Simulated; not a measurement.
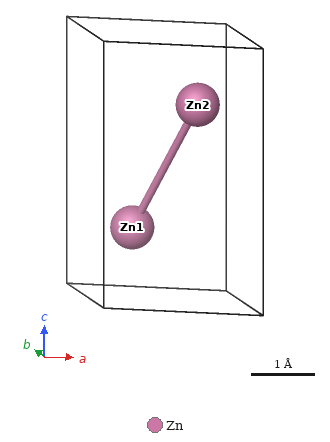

Fig. 1: The structure as given in the input (ball-and-stick view of the cell of the calculation, seen slightly off an axis; atoms are numbered from 1 in the order of the input). Near neighbours in the crystal (not all of them lie inside the picture): Zn has 12 Zn at 2.67 to 2.68 Å.

# Zn: geometry relaxation (part 1 of 2)

The run: geometry relaxation of Zn (P6₃/mmc, 2 atoms in the cell). Method and program: DFT, LDA, PAW with the program's default frozen-core files, scalar-relativistic, no spin polarisation.

The structure was built on a prototype by a generator; it need not be a known phase. It belongs to a series of runs on one base structure; here: bulk cell relaxed. Figures and captions count atoms from 1; the log counts them from 0 in places.

The program's output:
```
Engine: dft, x86_64-unknown-linux-gnu
Pseudopotentials: kind: paw
Pseudopotential: Zn, paw, valence charge 12, recommended cutoff 420 eV (normal), Zn.paw
Functional definition: SPW92
  exchange = slater_x
  correlation = pw_c
Crystal: 2 atoms, lattice volume = 27.112 Å³
Basis set: ecut = 420 eV, 549 PW (Γ)
Bands: 16, of which v1, the nominal top of the filled ones, is band 12 counted from 1 (11 counted from 0)
Symmetry: 24 space group operations
Space group: P63/mmc (ITA 194), of the structure as read, at distance tolerance 3.0e-5 Å
k-points: 240 of 3610
Non-local potential: Zn, projectors of the file, l = 0: 2, l = 1: 2, l = 2: 3, l = 3: 1
PAW form: soft (Blöchl's): semilocal exchange-correlation on the pseudo side does not see the compensation charge
PAW frozen core: Zn, regenerated for the run's functional, and the local potential with it (the file was generated under x = pbe(κ = 0.804, μ = 0.2195149727645171), c = pbe(β = 0.06672455060314922))
PAW one-centre angular grid: Zn, 590 points (default); XC on 64 Gauss nodes
Initial density: superposition of atomic densities (neutral atoms: chi_scale 0, normalization atom), corrected by the library's trained network
Initial wavefunctions: pseudopotential atomic-orbital guess
Functional: x = slater, c = lda
SCF iter   1: F=—  HF=-6492.489499 eV  |F-HF|=—  |Δ(HF+E_count)|=         —  Δρ=6.08e-3  dr2=3.47e-3  ethr=1.77e-3  ⟨swp⟩=5.1  Hψ=18863  notcnv=0
preconditioner: auto → none  [metal: Δε(μ)=0.012 eV  Ē_g=13.691 eV  σ=0.080 eV  W_gap=0.04  n_scr=2 (ndim 8)  ℏωp=34.9 eV  f_vac=0.000  D(μ)=0.58/eV (n_scr^D=2)  sad-step TF]
SCF iter   2: F=—  HF=-6492.489118 eV  |F-HF|=—  |Δ(HF+E_count)|=   3.81e-4  Δρ=1.67e-3  dr2=4.69e-4  ethr=1.45e-5  ⟨swp⟩=2.0  Hψ=9017  notcnv=0
SCF iter   3: F=—  HF=-6492.488950 eV  |F-HF|=—  |Δ(HF+E_count)|=   1.68e-4  Δρ=1.46e-3  dr2=1.96e-4  ethr=1.95e-6  ⟨swp⟩=2.0  Hψ=6498  notcnv=0
SCF iter   4: F=—  HF=-6492.488937 eV  |F-HF|=—  |Δ(HF+E_count)|=   1.24e-5  Δρ=4.34e-4  dr2=1.82e-5  ethr=8.17e-7  ⟨swp⟩=1.0  Hψ=3840  notcnv=0
SCF iter   5: F=—  HF=-6492.488937 eV  |F-HF|=—  |Δ(HF+E_count)|=   7.90e-7  Δρ=7.49e-5  dr2=6.56e-7  ethr=7.57e-8  ⟨swp⟩=1.0  Hψ=3840  notcnv=0
SCF iter   6: F=-6492.488937 eV  HF=-6492.488937 eV  |F-HF|=2.15e-9  |Δ(HF+E_count)|=   7.30e-8  Δρ=8.97e-6  dr2=1.17e-8  ethr=4.17e-10  ⟨swp⟩=4.7  Hψ=14718  notcnv=0
SCF 1 converged in 6 iterations: F = -6492.488937 eV  dr2 = 1.17e-8
  greatest PAW one-centre occupation: 0.980 electrons in one spin orbital (limit 2), on the Zn atom at site 1 (counted from 0), in its partial waves of l = 2
relax step   1: F+E_penalty+E_count = -6492.48893674 eV  Δ(F+E_penalty+E_count) = +0.000e0 eV  max|allowed force component| = 1.203e-16 eV/Å  Δτ_max = 0.0000 Å  P = -1.626 GPa  Ω = 27.112 Å³  (6 SCF iters, dr2 threshold 1.00e-7 eV, accepted)
Crystal: 2 atoms, lattice volume = 26.831 Å³
Initial density: handed on by an earlier stage of this run
Initial wavefunctions: those handed on with the density
iter 1 solved again at ethr=1.27e-6 eV; its pass at ethr=3.10e-3 eV (dr2=3.05e-4 eV) is discarded
SCF iter   1: F=—  HF=-6492.491623 eV  |F-HF|=—  |Δ(HF+E_count)|=         —  Δρ=1.43e-3  dr2=3.66e-4  ethr=1.27e-6  ⟨swp⟩=2.2  Hψ=23836  notcnv=0
preconditioner: auto → none  [metal: Δε(μ)=0.026 eV  Ē_g=13.800 eV  σ=0.080 eV  W_gap=0.08  n_scr=2 (ndim 8)  ℏωp=35.1 eV  f_vac=0.000  D(μ)=0.56/eV (n_scr^D=2)]
SCF iter   2: F=—  HF=-6492.491534 eV  |F-HF|=—  |Δ(HF+E_count)|=   8.86e-5  Δρ=5.64e-4  dr2=3.56e-5  ethr=1.27e-6  ⟨swp⟩=2.0  Hψ=6629  notcnv=0
SCF iter   3: F=—  HF=-6492.491498 eV  |F-HF|=—  |Δ(HF+E_count)|=   3.67e-5  Δρ=1.93e-4  dr2=8.15e-6  ethr=1.48e-7  ⟨swp⟩=2.0  Hψ=6704  notcnv=0
SCF iter   4: F=-6492.491494 eV  HF=-6492.491494 eV  |F-HF|=2.88e-8  |Δ(HF+E_count)|=   3.62e-6  Δρ=2.76e-5  dr2=1.19e-7  ethr=8.33e-10  ⟨swp⟩=3.9  Hψ=19126  notcnv=0
SCF 2 converged in 4 iterations: F = -6492.491494 eV  dr2 = 1.19e-7
relax step   2: F+E_penalty+E_count = -6492.49149412 eV  Δ(F+E_penalty+E_count) = -2.557e-3 eV  max|allowed force component| = 2.961e-16 eV/Å  Δτ_max = 0.0000 Å  P = -0.595 GPa  Ω = 26.831 Å³  energy of the carried Pulay correction = +1.074e-4 eV  (4 SCF iters, dr2 threshold 2.00e-7 eV, accepted)
Crystal: 2 atoms, lattice volume = 26.542 Å³
iter 1 solved again at ethr=2.24e-6 eV; its pass at ethr=3.10e-3 eV (dr2=5.37e-4 eV) is discarded
SCF iter   1: F=—  HF=-6492.493985 eV  |F-HF|=—  |Δ(HF+E_count)|=         —  Δρ=1.69e-3  dr2=5.09e-4  ethr=2.24e-6  ⟨swp⟩=2.2  Hψ=25841  notcnv=0
preconditioner: auto → none  [metal: Δε(μ)=0.052 eV  Ē_g=13.893 eV  σ=0.080 eV  W_gap=0.16  n_scr=2 (ndim 8)  ℏωp=35.3 eV  f_vac=0.000  D(μ)=0.53/eV (n_scr^D=2)]
SCF iter   2: F=—  HF=-6492.493866 eV  |F-HF|=—  |Δ(HF+E_count)|=   1.19e-4  Δρ=6.66e-4  dr2=5.85e-5  ethr=2.12e-6  ⟨swp⟩=2.0  Hψ=6338  notcnv=0
SCF iter   3: F=—  HF=-6492.493824 eV  |F-HF|=—  |Δ(HF+E_count)|=   4.26e-5  Δρ=3.31e-4  dr2=2.03e-5  ethr=2.44e-7  ⟨swp⟩=2.0  Hψ=6708  notcnv=0
SCF iter   4: F=—  HF=-6492.493818 eV  |F-HF|=—  |Δ(HF+E_count)|=   5.78e-6  Δρ=8.56e-5  dr2=1.31e-6  ethr=8.44e-8  ⟨swp⟩=2.1  Hψ=5882  notcnv=0
SCF iter   5: F=-6492.493818 eV  HF=-6492.493818 eV  |F-HF|=1.47e-8  |Δ(HF+E_count)|=   2.17e-7  Δρ=1.39e-5  dr2=3.29e-8  ethr=8.33e-10  ⟨swp⟩=4.8  Hψ=14978  notcnv=0
SCF 3 converged in 5 iterations: F = -6492.493818 eV  dr2 = 3.29e-8
relax step   3: F+E_penalty+E_count = -6492.49381764 eV  Δ(F+E_penalty+E_count) = -2.324e-3 eV  max|allowed force component| = 5.089e-17 eV/Å  Δτ_max = 0.0000 Å  P = +0.611 GPa  Ω = 26.542 Å³  energy of the carried Pulay correction = +2.091e-4 eV  (5 SCF iters, dr2 threshold 2.00e-7 eV, accepted)
Crystal: 2 atoms, lattice volume = 25.705 Å³
Basis set: ecut = 420 eV, 513 PW (Γ)
iter 1 solved again at ethr=2.44e-5 eV; its pass at ethr=3.10e-3 eV (dr2=5.86e-3 eV) is discarded
SCF iter   1: F=—  HF=-6492.495796 eV  |F-HF|=—  |Δ(HF+E_count)|=         —  Δρ=6.10e-3  dr2=6.34e-3  ethr=2.44e-5  ⟨swp⟩=2.0  Hψ=29227  notcnv=0
preconditioner: auto → none  [metal: Δε(μ)=0.008 eV  Ē_g=14.205 eV  σ=0.080 eV  W_gap=0.03  n_scr=2 (ndim 8)  ℏωp=35.9 eV  f_vac=0.000  D(μ)=0.46/eV (n_scr^D=2)]
SCF iter   2: F=—  HF=-6492.494291 eV  |F-HF|=—  |Δ(HF+E_count)|=   1.50e-3  Δρ=2.22e-3  dr2=7.52e-4  ethr=2.44e-5  ⟨swp⟩=2.0  Hψ=7291  notcnv=0
SCF iter   3: F=—  HF=-6492.493837 eV  |F-HF|=—  |Δ(HF+E_count)|=   4.54e-4  Δρ=1.37e-3  dr2=3.06e-4  ethr=3.13e-6  ⟨swp⟩=2.0  Hψ=6706  notcnv=0
SCF iter   4: F=—  HF=-6492.493753 eV  |F-HF|=—  |Δ(HF+E_count)|=   8.40e-5  Δρ=5.75e-4  dr2=5.44e-5  ethr=1.28e-6  ⟨swp⟩=1.2  Hψ=4191  notcnv=0
SCF iter   5: F=—  HF=-6492.493739 eV  |F-HF|=—  |Δ(HF+E_count)|=   1.37e-5  Δρ=8.53e-5  dr2=1.20e-6  ethr=2.27e-7  ⟨swp⟩=2.8  Hψ=7027  notcnv=0
SCF iter   6: F=-6492.493739 eV  HF=-6492.493739 eV  |F-HF|=2.34e-8  |Δ(HF+E_count)|=   2.45e-7  Δρ=1.61e-5  dr2=4.34e-8  ethr=8.33e-10  ⟨swp⟩=5.0  Hψ=16133  notcnv=0
SCF 4 converged in 6 iterations: F = -6492.493739 eV  dr2 = 4.34e-8
  greatest PAW one-centre occupation: 0.981 electrons in one spin orbital (limit 2), on the Zn atom at site 1 (counted from 0), in its partial waves of l = 2
relax step   4: F+E_penalty+E_count = -6492.49373897 eV  Δ(F+E_penalty+E_count) = +7.867e-5 eV  max|allowed force component| = 1.110e-16 eV/Å  Δτ_max = 0.0000 Å  P = +4.960 GPa  Ω = 25.705 Å³  energy of the carried Pulay correction = +4.860e-4 eV  (6 SCF iters, dr2 threshold 2.00e-7 eV, rejected (line search))
Crystal: 2 atoms, lattice volume = 26.352 Å³
iter 1 solved again at ethr=1.36e-5 eV; its pass at ethr=3.10e-3 eV (dr2=3.26e-3 eV) is discarded
SCF iter   1: F=—  HF=-6492.499673 eV  |F-HF|=—  |Δ(HF+E_count)|=         —  Δρ=4.40e-3  dr2=3.38e-3  ethr=1.36e-5  ⟨swp⟩=1.7  Hψ=27492  notcnv=0
preconditioner: auto → none  [metal: Δε(μ)=0.005 eV  Ē_g=14.056 eV  σ=0.080 eV  W_gap=0.02  n_scr=2 (ndim 8)  ℏωp=35.4 eV  f_vac=0.000  D(μ)=0.52/eV (n_scr^D=2)]
SCF iter   2: F=—  HF=-6492.498867 eV  |F-HF|=—  |Δ(HF+E_count)|=   8.06e-4  Δρ=1.64e-3  dr2=3.70e-4  ethr=1.36e-5  ⟨swp⟩=2.0  Hψ=6388  notcnv=0
SCF iter   3: F=—  HF=-6492.498585 eV  |F-HF|=—  |Δ(HF+E_count)|=   2.82e-4  Δρ=8.67e-4  dr2=1.37e-4  ethr=1.54e-6  ⟨swp⟩=2.0  Hψ=6701  notcnv=0
SCF iter   4: F=—  HF=-6492.498544 eV  |F-HF|=—  |Δ(HF+E_count)|=   4.08e-5  Δρ=2.45e-4  dr2=1.09e-5  ethr=5.69e-7  ⟨swp⟩=2.0  Hψ=5755  notcnv=0
SCF iter   5: F=—  HF=-6492.498541 eV  |F-HF|=—  |Δ(HF+E_count)|=   3.01e-6  Δρ=3.91e-5  dr2=2.73e-7  ethr=4.54e-8  ⟨swp⟩=2.2  Hψ=6534  notcnv=0
SCF iter   6: F=—  HF=-6492.498541 eV  |F-HF|=—  |Δ(HF+E_count)|=   2.29e-7  Δρ=3.87e-6  dr2=2.66e-9  ethr=1.14e-9  ⟨swp⟩=2.2  Hψ=6683  notcnv=0
SCF iter   7: F=-6492.498541 eV  HF=-6492.498541 eV  |F-HF|=6.37e-12  |Δ(HF+E_count)|=  5.79e-10  Δρ=2.20e-7  dr2=8.85e-12  ethr=1.00e-12  ⟨swp⟩=5.3  Hψ=23273  notcnv=0
SCF 5 converged in 7 iterations: F = -6492.498541 eV  dr2 = 8.85e-12
relax step   5: F+E_penalty+E_count = -6492.49854128 eV  Δ(F+E_penalty+E_count) = -4.724e-3 eV  max|allowed force component| = 1.480e-16 eV/Å  Δτ_max = 0.0000 Å  P = +1.595 GPa  Ω = 26.352 Å³  energy of the carried Pulay correction = +2.562e-4 eV  (7 SCF iters, accepted)
Crystal: 2 atoms, lattice volume = 26.375 Å³
Basis set: ecut = 420 eV, 537 PW (Γ)
iter 1 solved again at ethr=4.59e-6 eV; its pass at ethr=3.10e-3 eV (dr2=1.10e-3 eV) is discarded
SCF iter   1: F=—  HF=-6492.509065 eV  |F-HF|=—  |Δ(HF+E_count)|=         —  Δρ=2.17e-3  dr2=1.08e-3  ethr=4.59e-6  ⟨swp⟩=2.0  Hψ=29509  notcnv=0
preconditioner: auto → none  [metal: Δε(μ)=0.034 eV  Ē_g=14.055 eV  σ=0.080 eV  W_gap=0.11  n_scr=2 (ndim 8)  ℏωp=35.4 eV  f_vac=0.000  D(μ)=0.47/eV (n_scr^D=2)]
SCF iter   2: F=—  HF=-6492.508797 eV  |F-HF|=—  |Δ(HF+E_count)|=   2.68e-4  Δρ=9.64e-4  dr2=1.96e-4  ethr=4.49e-6  ⟨swp⟩=1.0  Hψ=3840  notcnv=0
SCF iter   3: F=—  HF=-6492.508754 eV  |F-HF|=—  |Δ(HF+E_count)|=   4.28e-5  Δρ=1.56e-4  dr2=3.55e-6  ethr=8.16e-7  ⟨swp⟩=2.5  Hψ=6293  notcnv=0
SCF iter   4: F=—  HF=-6492.508753 eV  |F-HF|=—  |Δ(HF+E_count)|=   1.32e-6  Δρ=6.48e-5  dr2=5.75e-7  ethr=1.48e-8  ⟨swp⟩=2.0  Hψ=6647  notcnv=0
SCF iter   5: F=-6492.508752 eV  HF=-6492.508752 eV  |F-HF|=9.31e-9  |Δ(HF+E_count)|=   3.07e-7  Δρ=1.24e-5  dr2=2.56e-8  ethr=8.33e-10  ⟨swp⟩=5.0  Hψ=16291  notcnv=0
SCF 6 converged in 5 iterations: F = -6492.508752 eV  dr2 = 2.56e-8
relax step   6: F+E_penalty+E_count = -6492.50875228 eV  Δ(F+E_penalty+E_count) = -1.021e-2 eV  max|allowed force component| = 2.961e-16 eV/Å  Δτ_max = 0.0000 Å  P = +1.878 GPa  Ω = 26.375 Å³  energy of the carried Pulay correction = +2.014e-4 eV  (5 SCF iters, dr2 threshold 2.00e-7 eV, accepted)
Crystal: 2 atoms, lattice volume = 26.636 Å³
iter 1 solved again at ethr=7.88e-6 eV; its pass at ethr=3.10e-3 eV (dr2=1.89e-3 eV) is discarded
SCF iter   1: F=—  HF=-6492.518658 eV  |F-HF|=—  |Δ(HF+E_count)|=         —  Δρ=2.75e-3  dr2=2.03e-3  ethr=7.88e-6  ⟨swp⟩=2.2  Hψ=31316  notcnv=0
preconditioner: auto → none  [metal: Δε(μ)=0.058 eV  Ē_g=14.066 eV  σ=0.080 eV  W_gap=0.18  n_scr=4 (ndim 8)  ℏωp=35.2 eV  f_vac=0.000  D(μ)=0.32/eV (n_scr^D=2)]
SCF iter   2: F=—  HF=-6492.518078 eV  |F-HF|=—  |Δ(HF+E_count)|=   5.80e-4  Δρ=1.24e-3  dr2=3.26e-4  ethr=7.88e-6  ⟨swp⟩=1.3  Hψ=4457  notcnv=0
SCF iter   3: F=—  HF=-6492.518024 eV  |F-HF|=—  |Δ(HF+E_count)|=   5.39e-5  Δρ=7.15e-4  dr2=7.55e-5  ethr=1.36e-6  ⟨swp⟩=2.0  Hψ=6682  notcnv=0
SCF iter   4: F=—  HF=-6492.517978 eV  |F-HF|=—  |Δ(HF+E_count)|=   4.62e-5  Δρ=1.12e-4  dr2=1.28e-6  ethr=3.14e-7  ⟨swp⟩=2.1  Hψ=6782  notcnv=0
SCF iter   5: F=-6492.517978 eV  HF=-6492.517978 eV  |F-HF|=5.65e-9  |Δ(HF+E_count)|=   1.70e-7  Δρ=7.96e-6  dr2=1.48e-8  ethr=8.33e-10  ⟨swp⟩=5.6  Hψ=16989  notcnv=0
SCF 7 converged in 5 iterations: F = -6492.517978 eV  dr2 = 1.48e-8
relax step   7: F+E_penalty+E_count = -6492.51797780 eV  Δ(F+E_penalty+E_count) = -9.226e-3 eV  max|allowed force component| = 1.203e-16 eV/Å  Δτ_max = 0.0000 Å  P = +1.662 GPa  Ω = 26.636 Å³  energy of the carried Pulay correction = +3.092e-5 eV  (5 SCF iters, dr2 threshold 2.00e-7 eV, accepted)
Crystal: 2 atoms, lattice volume = 30.362 Å³
Basis set: ecut = 420 eV, 599 PW (Γ)
iter 1 solved again at ethr=2.39e-4 eV; its pass at ethr=3.10e-3 eV (dr2=5.74e-2 eV) is discarded
SCF iter   1: F=—  HF=-6492.425151 eV  |F-HF|=—  |Δ(HF+E_count)|=         —  Δρ=1.69e-2  dr2=5.89e-2  ethr=2.39e-4  ⟨swp⟩=1.0  Hψ=29229  notcnv=0
preconditioner: auto → none  [metal: Δε(μ)=0.039 eV  Ē_g=13.273 eV  σ=0.080 eV  W_gap=0.12  n_scr=4 (ndim 8)  ℏωp=33.0 eV  f_vac=0.000  D(μ)=0.43/eV (n_scr^D=2)]
SCF iter   2: F=—  HF=-6492.410513 eV  |F-HF|=—  |Δ(HF+E_count)|=   1.46e-2  Δρ=6.47e-3  dr2=5.31e-3  ethr=2.39e-4  ⟨swp⟩=2.0  Hψ=7632  notcnv=0
SCF iter   3: F=—  HF=-6492.404682 eV  |F-HF|=—  |Δ(HF+E_count)|=   5.83e-3  Δρ=2.25e-3  dr2=1.32e-3  ethr=2.21e-5  ⟨swp⟩=2.0  Hψ=9456  notcnv=0
SCF iter   4: F=—  HF=-6492.404049 eV  |F-HF|=—  |Δ(HF+E_count)|=   6.33e-4  Δρ=2.74e-4  dr2=1.69e-5  ethr=5.49e-6  ⟨swp⟩=2.8  Hψ=6479  notcnv=0
SCF iter   5: F=—  HF=-6492.404053 eV  |F-HF|=—  |Δ(HF+E_count)|=   4.38e-6  Δρ=4.74e-5  dr2=5.96e-7  ethr=7.05e-8  ⟨swp⟩=2.0  Hψ=6638  notcnv=0
SCF iter   6: F=-6492.404053 eV  HF=-6492.404053 eV  |F-HF|=2.85e-10  |Δ(HF+E_count)|=   5.83e-8  Δρ=3.28e-6  dr2=1.12e-9  ethr=8.33e-10  ⟨swp⟩=5.0  Hψ=15861  notcnv=0
SCF 8 converged in 6 iterations: F = -6492.404053 eV  dr2 = 1.12e-9
  greatest PAW one-centre occupation: 0.982 electrons in one spin orbital (limit 2), on the Zn atom at site 1 (counted from 0), in its partial waves of l = 2
relax step   8: F+E_penalty+E_count = -6492.40405329 eV  Δ(F+E_penalty+E_count) = +1.139e-1 eV  max|allowed force component| = 5.551e-17 eV/Å  Δτ_max = 0.0000 Å  P = -9.387 GPa  Ω = 30.362 Å³  energy of the carried Pulay correction = -1.367e-3 eV  (6 SCF iters, dr2 threshold 2.00e-7 eV, rejected (line search))
Crystal: 2 atoms, lattice volume = 27.024 Å³
iter 1 solved again at ethr=1.53e-4 eV; its pass at ethr=3.10e-3 eV (dr2=3.66e-2 eV) is discarded
SCF iter   1: F=—  HF=-6492.532988 eV  |F-HF|=—  |Δ(HF+E_count)|=         —  Δρ=1.47e-2  dr2=3.76e-2  ethr=1.53e-4  ⟨swp⟩=1.5  Hψ=30719  notcnv=0
preconditioner: auto → none  [metal: Δε(μ)=0.015 eV  Ē_g=13.771 eV  σ=0.080 eV  W_gap=0.05  n_scr=4 (ndim 8)  ℏωp=35.0 eV  f_vac=0.000  D(μ)=0.32/eV (n_scr^D=2)]
SCF iter   2: F=—  HF=-6492.524074 eV  |F-HF|=—  |Δ(HF+E_count)|=   8.91e-3  Δρ=5.36e-3  dr2=3.29e-3  ethr=1.53e-4  ⟨swp⟩=2.0  Hψ=7636  notcnv=0
SCF iter   3: F=—  HF=-6492.520278 eV  |F-HF|=—  |Δ(HF+E_count)|=   3.80e-3  Δρ=1.97e-3  dr2=8.24e-4  ethr=1.37e-5  ⟨swp⟩=2.1  Hψ=9553  notcnv=0
SCF iter   4: F=—  HF=-6492.519891 eV  |F-HF|=—  |Δ(HF+E_count)|=   3.86e-4  Δρ=2.70e-4  dr2=1.62e-5  ethr=3.43e-6  ⟨swp⟩=2.5  Hψ=6045  notcnv=0
SCF iter   5: F=—  HF=-6492.519888 eV  |F-HF|=—  |Δ(HF+E_count)|=   2.83e-6  Δρ=4.05e-5  dr2=1.68e-7  ethr=6.74e-8  ⟨swp⟩=2.0  Hψ=6585  notcnv=0
SCF iter   6: F=—  HF=-6492.519889 eV  |F-HF|=—  |Δ(HF+E_count)|=   9.34e-7  Δρ=7.89e-6  dr2=6.81e-9  ethr=7.01e-10  ⟨swp⟩=2.0  Hψ=6586  notcnv=0
SCF iter   7: F=—  HF=-6492.519889 eV  |F-HF|=—  |Δ(HF+E_count)|=  9.48e-10  Δρ=3.65e-7  dr2=1.96e-11  ethr=1.00e-12  ⟨swp⟩=6.6  Hψ=26800  notcnv=0
SCF iter   8: F=-6492.519889 eV  HF=-6492.519889 eV  |F-HF|=0.00e0  |Δ(HF+E_count)|=  4.55e-12  Δρ=3.79e-8  dr2=1.67e-13  ethr=1.00e-12  ⟨swp⟩=6.5  Hψ=19731  notcnv=0
SCF 9 converged in 8 iterations: F = -6492.519889 eV  dr2 = 1.67e-13
relax step   9: F+E_penalty+E_count = -6492.51988924 eV  Δ(F+E_penalty+E_count) = -1.911e-3 eV  max|allowed force component| = 1.480e-16 eV/Å  Δτ_max = 0.0000 Å  P = -0.032 GPa  Ω = 27.024 Å³  energy of the carried Pulay correction = -1.219e-4 eV  (8 SCF iters, accepted)
Crystal: 2 atoms, lattice volume = 27.022 Å³
iter 1 solved again at ethr=4.02e-9 eV; its pass at ethr=3.10e-3 eV (dr2=9.64e-7 eV) is discarded
SCF iter   1: F=—  HF=-6492.519896 eV  |F-HF|=—  |Δ(HF+E_count)|=         —  Δρ=7.29e-5  dr2=1.18e-6  ethr=4.02e-9  ⟨swp⟩=3.0  Hψ=28231  notcnv=0
preconditioner: auto → none  [metal: Δε(μ)=0.062 eV  Ē_g=13.938 eV  σ=0.080 eV  W_gap=0.19  n_scr=4 (ndim 8)  ℏωp=35.0 eV  f_vac=0.000  D(μ)=0.32/eV (n_scr^D=2)]
SCF iter   2: F=—  HF=-6492.519896 eV  |F-HF|=—  |Δ(HF+E_count)|=   3.29e-7  Δρ=2.62e-5  dr2=1.72e-7  ethr=4.02e-9  ⟨swp⟩=2.7  Hψ=7068  notcnv=0
SCF iter   3: F=—  HF=-6492.519896 eV  |F-HF|=—  |Δ(HF+E_count)|=   2.99e-8  Δρ=2.50e-5  dr2=8.73e-8  ethr=7.16e-10  ⟨swp⟩=2.0  Hψ=6733  notcnv=0
SCF iter   4: F=-6492.519896 eV  HF=-6492.519896 eV  |F-HF|=1.71e-10  |Δ(HF+E_count)|=   4.22e-8  Δρ=1.92e-6  dr2=3.45e-10  ethr=5.00e-11  ⟨swp⟩=4.5  Hψ=19832  notcnv=0
SCF 10 converged in 4 iterations: F = -6492.519896 eV  dr2 = 3.45e-10
```

Time and hardware: the run behind this (2 atoms in its input) needed 26 s of wall time on 2 threads of Intel Xeon Platinum 8375C (Ice Lake), with a peak memory of 0.43 GiB. The command was `dft run input.yaml --threads 2 --pin off --max-ram 4096MiB --backend cpu --events-out ev --progress --plain --runs-dir out`. The host was shared with other jobs. The program was a development build.
